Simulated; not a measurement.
# AlAsH$_{6}$O: what the fields show

The calculation's input:

```
crystal:
  periodic: [false, false, false]
  atoms:
    - {symbol: Al, position_ang: [-1.012047, -0.682242, 0.336622]}
    - {symbol: O, position_ang: [-1.010356, 1.117983, 0.021225]}
    - {symbol: H, position_ang: [-1.525561, -1.526577, -0.900855]}
    - {symbol: H, position_ang: [-1.213445, -1.048794, 1.858036]}
    - {symbol: H, position_ang: [0.242630, 0.712151, -0.091155]}
    - {symbol: As, position_ang: [1.585269, -0.544780, 0.022674]}
    - {symbol: H, position_ang: [-1.341564, 1.452612, -0.817690]}
    - {symbol: H, position_ang: [2.264954, 0.494774, 0.884026]}
    - {symbol: H, position_ang: [2.010222, 0.024775, -1.312784]}
basis:
  gaussian: {orbitals: def2-TZVPP}
hamiltonian: {xc: pbe0, dispersion: d4}
output: {orbitals: {seedname: orbitals}}
```

Launched as:

```sh
dft run in.yaml --threads 4 --pin off --events-out ev --progress --plain --max-ram 9574MiB
```

A transition-state structure; geometry: PBE0-D4/def2-TZVP.

Method: RKS PBE0-D4/def2-TZVPP.

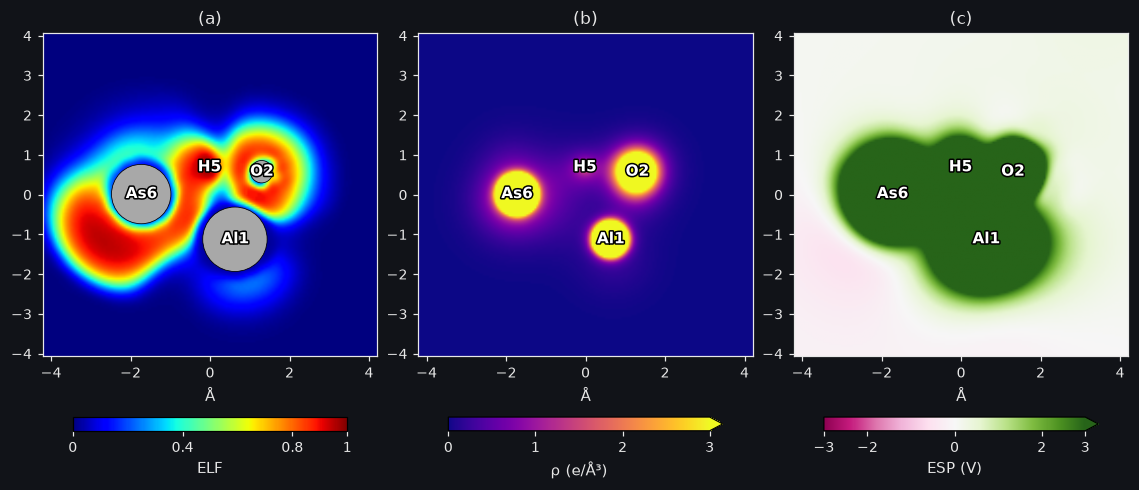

Figure 1. (a) ELF; (b) total electron density; (c) electrostatic potential on the plane of atoms O2, Al1 and H5. Grey discs cover the atomic cores in the ELF map.

Interpret the plot.

Answer. Atoms in the plane: Al, O, H and As.
Al–O (1.83 Å): ρ at the midpoint is about 0.68 e/Å³; the ELF peaks at about 0.90 in the valence shell of O, 0.7 Å from its nucleus, and is about 0.45 at the midpoint.
Al–As (2.62 Å): the density is about 0.37 e/Å³ at the midpoint, with its minimum of 0.25 e/Å³ about 0.9 Å from Al; the ELF peaks at about 0.85 between the atoms (a covalent bond).
In this plane, outside the dense part of the molecule, the potential is most negative (−0.5 V) near As6.

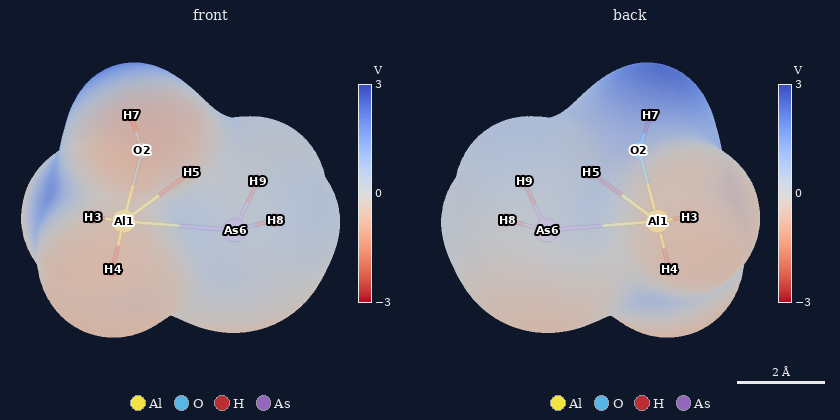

Figure 2. The electrostatic potential painted on the density surface at 0.001 e/bohr³, seen from the front and from behind; the colour scale runs from red (negative) to blue (positive).

Which sites attract a positive test charge, and which a negative one?

Answer. A positive charge is drawn to the negative regions and a negative charge to the positive ones. The most negative region (about −0.8 V) lies over O2, the most positive (about +2.3 V) over H7.

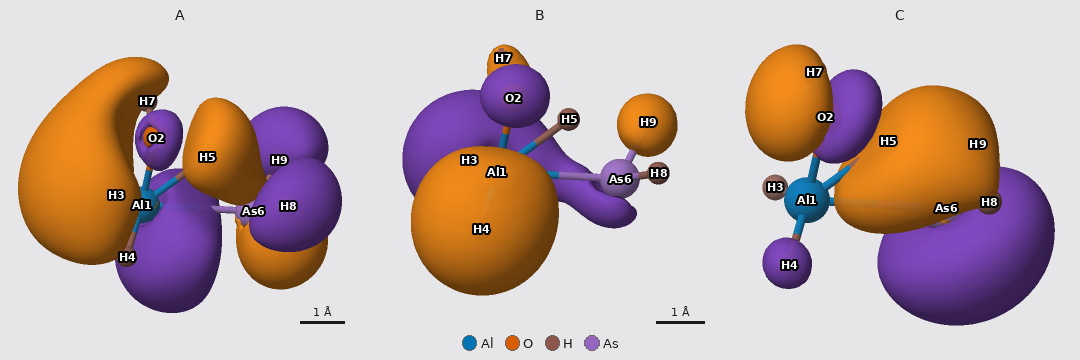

Figure 3. Three frontier orbitals at ±0.06 Å⁻³ᐟ² (orange and purple are the two phases), in no order.

Which picture is the HOMO−1, the HOMO and the LUMO?

Answer. B is the HOMO−1 (−8.35 eV). By Hirshfeld shares it lies mainly on Al1 (about 35 %), H4 (about 30 %) and H3 (about 25 %). C is the HOMO (−7.01 eV). Its weight (Hirshfeld) is mainly on As6 (about 60 %), O2 (about 20 %) and H5 (about 10 %). A is the LUMO (−0.76 eV). By Hirshfeld shares it lies mainly on Al1 (about 40 %), As6 (about 20 %), H5 (about 5 %) and H8 (about 5 %).

What is the HOMO–LUMO gap?

Answer. 6.25 eV between the orbital energies.

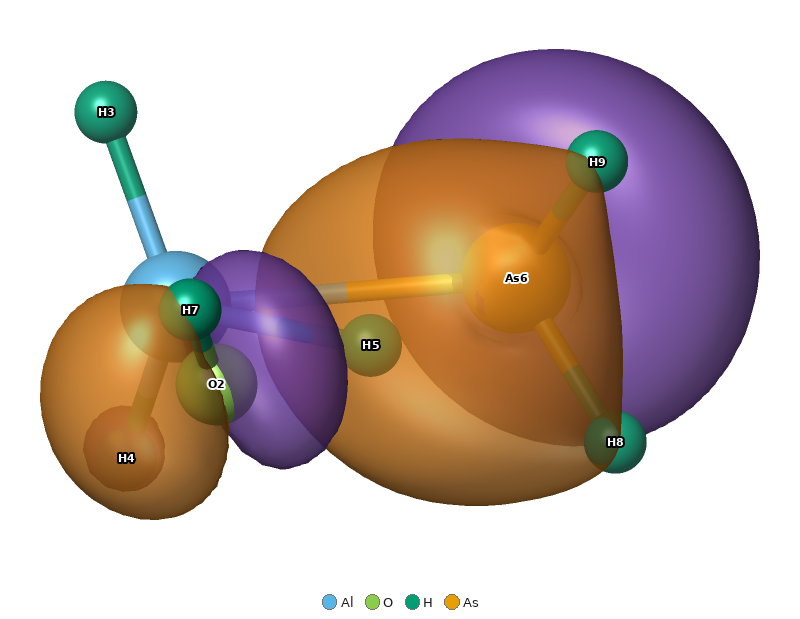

Figure 4. One frontier orbital at ±0.08 Å⁻³ᐟ² (orange and purple are the two phases), seen from one side.

Which orbital is it: HOMO or LUMO?

Answer. The HOMO, at −7.01 eV. Its weight (Hirshfeld) is mainly on As6 (about 60 %), O2 (about 20 %) and H5 (about 10 %).

The PBE0-D4/def2-TZVPP run behind this (9 atoms in its input) needed 2.3 s (wall time) on 4 threads of Arm Neoverse V2. The host was shared with other jobs. The program was a development build.
